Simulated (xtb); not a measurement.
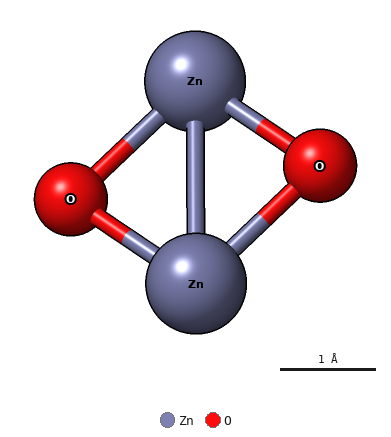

Figure 1. The input geometry (ball-and-stick view, seen at a tilt). Sticks mark near contacts.

**Zn2O2 (charge −1): geometry relaxation (part 1 of 3)**

Zn2O2 ((ZnO)2 ring), charge −1, multiplicity 2, computed with GFN2-xTB (xtb 6.7.1).

The input holds or restrains some coordinates. The geometry comes from this level: GFN2-xTB.

The program's output:
```
* xtb version 6.7.1
   ID    Z sym.   atoms
    1   30 Zn     1, 3
    2    8 O      2, 4
constraining angle 2 1 4 to   71.2000000°, actual value:   96.2409229°

           -------------------------------------------------
          |                Calculation Setup                |
           -------------------------------------------------

          program call               : xtb geom.xyz -c -1 -u 1 --gfn 2 -I xtb.inp --opt tight
          coordinate file            : geom.xyz
          omp threads                :                     1

           -------------------------------------------------
          |                 G F N 2 - x T B                 |
           -------------------------------------------------

      * Hamiltonian:
        H0-scaling (s, p, d)           1.850000    2.230000    2.230000
        zeta-weighting                 0.500000
      * Dispersion:
        s8                             2.700000
        a1                             0.520000
        a2                             5.000000
        s9                             5.000000
      * Repulsion:
        kExp                           1.500000    1.000000
        rExp                           1.000000
      * Coulomb:
        alpha                          2.000000
        third order                    shell-resolved
        anisotropic                    true
        a3                             3.000000
        a5                             4.000000
        cn-shift                       1.200000
        cn-exp                         4.000000
        max-rad                        5.000000

          ...................................................
          :                      SETUP                      :
          :.................................................:
          :  # basis functions                  16          :
          :  # atomic orbitals                  16          :
          :  # shells                            8          :
          :  # electrons                        17          :
          :  max. iterations                   250          :
          :  Hamiltonian                  GFN2-xTB          :
          :  restarted?                      false          :
          :  GBSA solvation                  false          :
          :  PC potential                    false          :
          :  electronic temp.          300.0000000     K    :
          :  accuracy                    1.0000000          :
          :  -> integral cutoff          0.2500000E+02      :
          :  -> integral neglect         0.1000000E-07      :
          :  -> SCF convergence          0.1000000E-05 Eh   :
          :  -> wf. convergence          0.1000000E-03 e    :
          :  Broyden damping             0.4000000          :
          :  net charge                         -1          :
          :  unpaired electrons                  1          :
          ...................................................

 iter      E             dE          RMSdq      gap      omega  full diag
   1     -9.3730470 -0.937305E+01  0.176E+01    1.32       0.0  T
   2     -9.3959977 -0.229507E-01  0.116E+01    1.47       1.0  T
   3     -9.3455095  0.504882E-01  0.338E+00    1.46       1.0  T
   4     -9.3987773 -0.532678E-01  0.150E+00    1.51       1.0  T
   5     -9.4001127 -0.133536E-02  0.980E-01    1.50       1.0  T
   6     -9.4020922 -0.197952E-02  0.535E-01    1.50       1.0  T
   7     -9.4028258 -0.733618E-03  0.119E-01    1.50       1.0  T
   8     -9.4028605 -0.347166E-04  0.504E-02    1.50       1.0  T
   9     -9.4028652 -0.468307E-05  0.410E-02    1.50       1.2  T
  10     -9.4028692 -0.397264E-05  0.186E-03    1.50      26.8  T
  11     -9.4028692 -0.109562E-07  0.691E-04    1.50      72.4  T
  12     -9.4028692 -0.101014E-08  0.180E-04    1.50     277.3  T

   *** convergence criteria satisfied after 12 iterations ***

         #    Occupation            Energy/Eh            Energy/eV
      -------------------------------------------------------------
         1        2.0000           -0.3979092             -10.8277
       ...           ...                  ...                  ...
         3        2.0000           -0.2427158              -6.6046
         4        2.0000           -0.2296497              -6.2491
         5        2.0000           -0.1866337              -5.0786
         6        2.0000           -0.1815581              -4.9404
         7        2.0000           -0.1541460              -4.1945
         8        2.0000           -0.1390792              -3.7845
         9        1.0000           -0.0854362              -2.3248 (HOMO)
        10                         -0.0304628              -0.8289 (LUMO)
        11                          0.1628251               4.4307
        12                          0.1828302               4.9751
        13                          0.3577190               9.7340
        14                          0.4344228              11.8212
       ...                                ...                  ...
        16                          1.3796254              37.5415
      -------------------------------------------------------------
                  HL-Gap            0.0549734 Eh            1.4959 eV
             Fermi-level           -0.0851032 Eh           -2.3158 eV

 SCC (total)                   0 d,  0 h,  0 min,  0.002 sec
 SCC setup                      ...        0 min,  0.000 sec (  2.736%)
 Dispersion                     ...        0 min,  0.000 sec (  0.998%)
 classical contributions        ...        0 min,  0.000 sec (  0.241%)
 integral evaluation            ...        0 min,  0.000 sec ( 10.881%)
 iterations                     ...        0 min,  0.001 sec ( 62.795%)
 molecular gradient             ...        0 min,  0.000 sec ( 18.744%)
 printout                       ...        0 min,  0.000 sec (  2.994%)

         :::::::::::::::::::::::::::::::::::::::::::::::::::::
         ::                     SUMMARY                     ::
         :::::::::::::::::::::::::::::::::::::::::::::::::::::
         :: total energy              -9.300505803804 Eh    ::
         :: gradient norm              0.266136951192 Eh/a0 ::
         :: HOMO-LUMO gap              1.495903552881 eV    ::
         ::.................................................::
         :: SCC energy                -9.402869163554 Eh    ::
         :: -> isotropic ES            0.321029246510 Eh    ::
         :: -> anisotropic ES         -0.012098623792 Eh    ::
         :: -> anisotropic XC         -0.000728698423 Eh    ::
         :: -> dispersion             -0.002648345470 Eh    ::
         :: repulsion energy           0.006858515331 Eh    ::
         :: add. restraining           0.095504844420 Eh    ::
         :: total charge              -1.000000000000 e     ::
         :::::::::::::::::::::::::::::::::::::::::::::::::::::

      -----------------------------------------------------------
     |                   =====================                   |
     |                        A N C O P T                        |
     |                   =====================                   |
     |               Approximate Normal Coordinate               |
     |                Rational Function Optimizer                |
      -----------------------------------------------------------

          ...................................................
          :                      SETUP                      :
          :.................................................:
          :   optimization level             tight          :
          :   max. optcycles                   200          :
          :   ANC micro-cycles                   5          :
          :   degrees of freedom                 6          :
          :.................................................:
          :   RF solver                   davidson          :
          :   write xtbopt.log                true          :
          :   linear?                        false          :
          :   energy convergence         0.1000000E-05 Eh   :
          :   grad. convergence          0.8000000E-03 Eh/α :
          :   maximum RF displ.          1.0000000          :
          :   Hlow (freq-cutoff)         0.1000000E-01      :
          :   Hmax (freq-cutoff)         5.0000000          :
          :   S6 in model hess.         20.0000000          :
          ...................................................

generating ANC from exact Hessian ...
Using Lindh-Hessian (1995)
 Shifting diagonal of input Hessian by    8.3587566504705155E-002
 Lowest  eigenvalues of input Hessian
    0.010000    0.000000    0.000000    0.000000    0.000000    0.000000
    0.000000    0.296602    0.794296    0.835311    0.871107    1.107588
 Highest eigenvalues
    0.000000    0.296602    0.794296    0.835311    0.871107    1.107588

........................................................................
.............................. CYCLE    1 ..............................
........................................................................

 iter      E             dE          RMSdq      gap      omega  full diag
   1     -9.4028692 -0.940287E+01  0.480E-05    1.50       0.0  T
   2     -9.4028692  0.837197E-11  0.530E-05    1.50     943.4  T
   3     -9.4028692 -0.100275E-10  0.299E-05    1.50    1672.1  T
     SCC iter.                  ...        0 min,  0.000 sec
     gradient                   ...        0 min,  0.000 sec
 * total energy  :    -9.3005058 Eh     change       -0.6972734E-10 Eh
   gradient norm :     0.2661367 Eh/α   predicted     0.0000000E+00 (-100.00%)
   displ. norm   :     0.3803977 α      lambda       -0.8691148E-01
   maximum displ.:     0.3254178 α      in ANC's #2, #6, #4, ...

........................................................................
.............................. CYCLE    2 ..............................
........................................................................

 iter      E             dE          RMSdq      gap      omega  full diag
   1     -9.3905796 -0.939058E+01  0.192E+00    1.70       0.0  T
   2     -9.3594511  0.311286E-01  0.287E+00    1.62       1.0  T
   3     -9.3976018 -0.381508E-01  0.930E-01    1.65       1.0  T
   4     -9.3988791 -0.127731E-02  0.191E-01    1.62       1.0  T
   5     -9.3989764 -0.972189E-04  0.119E-01    1.62       1.0  T
   6     -9.3989929 -0.165759E-04  0.400E-02    1.62       1.3  T
   7     -9.3989931 -0.169842E-06  0.228E-02    1.62       2.2  T
   8     -9.3989951 -0.197987E-05  0.960E-03    1.62       5.2  T
   9     -9.3989952 -0.134387E-06  0.190E-03    1.62      26.3  T
  10     -9.3989952 -0.753094E-08  0.666E-04    1.62      75.1  T
  11     -9.3989952 -0.796618E-09  0.326E-05    1.62    1535.0  T
     SCC iter.                  ...        0 min,  0.001 sec
     gradient                   ...        0 min,  0.000 sec
 * total energy  :    -9.3622237 Eh     change       -0.6171793E-01 Eh
   gradient norm :     0.1195673 Eh/α   predicted    -0.4974387E-01 ( -19.40%)
   displ. norm   :     0.2453648 α      lambda       -0.2607556E-01
   maximum displ.:     0.1883145 α      in ANC's #2, #6, #4, ...

........................................................................
.............................. CYCLE    3 ..............................
........................................................................

 iter      E             dE          RMSdq      gap      omega  full diag
   1     -9.3842753 -0.938428E+01  0.160E+00    1.86       0.0  T
   2     -9.3614891  0.227861E-01  0.233E+00    1.64       1.0  T
   3     -9.3899296 -0.284405E-01  0.777E-01    1.79       1.0  T
   4     -9.3910700 -0.114036E-02  0.119E-01    1.75       1.0  T
   5     -9.3909389  0.131044E-03  0.197E-01    1.75       1.0  T
   6     -9.3910525 -0.113574E-03  0.110E-01    1.75       1.0  T
   7     -9.3910932 -0.407344E-04  0.285E-02    1.75       1.8  T
   8     -9.3910943 -0.103209E-05  0.751E-03    1.75       6.7  T
   9     -9.3910943 -0.246803E-07  0.203E-03    1.75      24.6  T
  10     -9.3910943 -0.966615E-08  0.101E-03    1.75      49.3  T
  11     -9.3910943 -0.276541E-08  0.368E-05    1.75    1357.0  T
  12     -9.3910943 -0.294165E-11  0.111E-05    1.75    4490.4  T
     SCC iter.                  ...        0 min,  0.001 sec
     gradient                   ...        0 min,  0.000 sec
 * total energy  :    -9.3771272 Eh     change       -0.1490350E-01 Eh
   gradient norm :     0.0392263 Eh/α   predicted    -0.1382271E-01 (  -7.25%)
   displ. norm   :     0.0652656 α      lambda       -0.2532109E-02
   maximum displ.:     0.0617514 α      in ANC's #6, #4, #2, ...

........................................................................
.............................. CYCLE    4 ..............................
........................................................................

 iter      E             dE          RMSdq      gap      omega  full diag
   1     -9.3888955 -0.938890E+01  0.772E-01    1.83       0.0  T
   2     -9.3835201  0.537539E-02  0.111E+00    1.67       1.0  T
   3     -9.3904570 -0.693691E-02  0.366E-01    1.79       1.0  T
   4     -9.3906778 -0.220818E-03  0.142E-01    1.77       1.0  T
   5     -9.3907364 -0.585595E-04  0.363E-02    1.77       1.4  T
   6     -9.3907367 -0.270162E-06  0.159E-02    1.77       3.1  T
   7     -9.3907343  0.231163E-05  0.237E-02    1.77       2.1  T
   8     -9.3907370 -0.268821E-05  0.338E-03    1.77      14.8  T
   9     -9.3907370 -0.943078E-08  0.711E-04    1.77      70.4  T
  10     -9.3907370 -0.131581E-08  0.207E-04    1.77     241.7  T
     SCC iter.                  ...        0 min,  0.001 sec
     gradient                   ...        0 min,  0.000 sec
 * total energy  :    -9.3792190 Eh     change       -0.2091724E-02 Eh
   gradient norm :     0.0290076 Eh/α   predicted    -0.1271449E-02 ( -39.22%)
   displ. norm   :     0.1825815 α      lambda       -0.5232471E-02
   maximum displ.:     0.1460235 α      in ANC's #6, #2, #4, ...

........................................................................
.............................. CYCLE    5 ..............................
........................................................................

 iter      E             dE          RMSdq      gap      omega  full diag
   1     -9.3837803 -0.938378E+01  0.172E+00    2.05       0.0  T
   2     -9.3641607  0.196196E-01  0.213E+00    1.55       1.0  T
   3     -9.3904937 -0.263330E-01  0.874E-01    1.94       1.0  T
   4     -9.3920711 -0.157740E-02  0.233E-01    1.84       1.0  T
   5     -9.3920885 -0.173866E-04  0.174E-01    1.85       1.0  T
   6     -9.3920339  0.546628E-04  0.185E-01    1.86       1.0  T
   7     -9.3921803 -0.146431E-03  0.354E-02    1.86       1.4  T
   8     -9.3921821 -0.185020E-05  0.798E-03    1.86       6.3  T
   9     -9.3921822 -0.569545E-07  0.164E-03    1.86      30.4  T
  10     -9.3921822 -0.560942E-08  0.920E-04    1.86      54.4  T
  11     -9.3921822 -0.219173E-08  0.715E-05    1.86     699.5  T
     SCC iter.                  ...        0 min,  0.001 sec
     gradient                   ...        0 min,  0.000 sec
 * total energy  :    -9.3826924 Eh     change       -0.3473415E-02 Eh
   gradient norm :     0.0159597 Eh/α   predicted    -0.2703451E-02 ( -22.17%)
   displ. norm   :     0.1249155 α      lambda       -0.1648324E-02
   maximum displ.:     0.0912550 α      in ANC's #2, #6, #4, ...
 * RMSD in coord.:     0.3625046 α      energy gain  -0.8218657E-01 Eh

generating ANC from exact Hessian ...
Using Lindh-Hessian (1995)
 Shifting diagonal of input Hessian by    1.2422687219388065E-002
 Lowest  eigenvalues of input Hessian
    0.010000    0.000000    0.000000    0.000000    0.000000    0.000000
    0.000000    0.165904    0.225784    0.352543    1.075196    1.093141
 Highest eigenvalues
    0.000000    0.165904    0.225784    0.352543    1.075196    1.093141

........................................................................
.............................. CYCLE    6 ..............................
........................................................................

 iter      E             dE          RMSdq      gap      omega  full diag
   1     -9.3917025 -0.939170E+01  0.871E-01    2.06       0.0  T
   2     -9.3887562  0.294624E-02  0.927E-01    1.77       1.0  T
   3     -9.3932396 -0.448340E-02  0.410E-01    1.99       1.0  T
   4     -9.3935420 -0.302407E-03  0.736E-02    1.94       1.0  T
   5     -9.3935355  0.655129E-05  0.663E-02    1.94       1.0  T
   6     -9.3935474 -0.119189E-04  0.435E-02    1.95       1.1  T
   7     -9.3935541 -0.673505E-05  0.107E-02    1.95       4.7  T
   8     -9.3935542 -0.104024E-06  0.458E-03    1.95      10.9  T
   9     -9.3935543 -0.287350E-07  0.417E-04    1.95     119.9  T
  10     -9.3935543 -0.312131E-09  0.201E-04    1.95     248.6  T
     SCC iter.                  ...        0 min,  0.001 sec
     gradient                   ...        0 min,  0.000 sec
 * total energy  :    -9.3837800 Eh     change       -0.1087592E-02 Eh
   gradient norm :     0.0096116 Eh/α   predicted     0.0000000E+00 (-100.00%)
   displ. norm   :     0.0542901 α      lambda       -0.5103607E-03
   maximum displ.:     0.0533250 α      in ANC's #2, #4, #5, ...

........................................................................
.............................. CYCLE    7 ..............................
........................................................................
```

Timing: the xtb run behind this (4 atoms in its input) took 0.04 s (wall time) on one thread of Arm Neoverse V1. The command was `xtb geom.xyz -c -1 -u 1 --gfn 2 -I xtb.inp --opt tight > geom.out`. The host was shared, so the time is rough.
